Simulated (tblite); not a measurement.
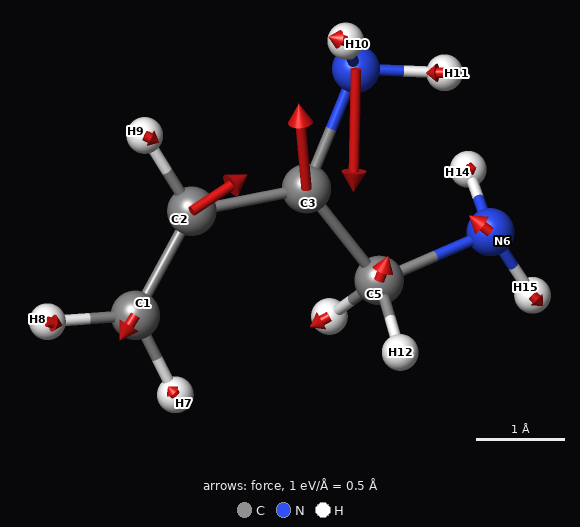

Starting geometry of C4H9N2 (multiplicity 2) with the computed forces as red arrows. A ball-and-stick model, seen at a tilt.

Computed with tblite, GFN2-xTB geometry optimisation, gas phase. 

Question: Is this structure relaxed? If not, where do the atoms go?

Answer: It isn't relaxed: the largest force vector, on an N atom, is 2.89 eV/Å. The final displacements have little in common with the starting forces (cosine between the two patterns 0.27). The largest move after the best rigid fit is that of an H atom, 0.31 Å. By element the largest moves are H 0.31 Å, N 0.13 Å, C 0.07 Å. Among the contacts that change: C–N 1.488 → 1.381 Å, C–C 1.431 → 1.389 Å, C–C 1.347 → 1.366 Å, H–N 1.026 → 1.010 Å. Among the angles between lasting bonds that change: H–N–H 107.3° → 115.6°, C–N–H 108.0° → 113.7°, N–C–H 108.8° → 113.0°. The energy falls by 32.1 kJ/mol in 44 geometry steps. Cost: 0.2 s on 1 thread of Arm Neoverse V1, with other jobs on the host.
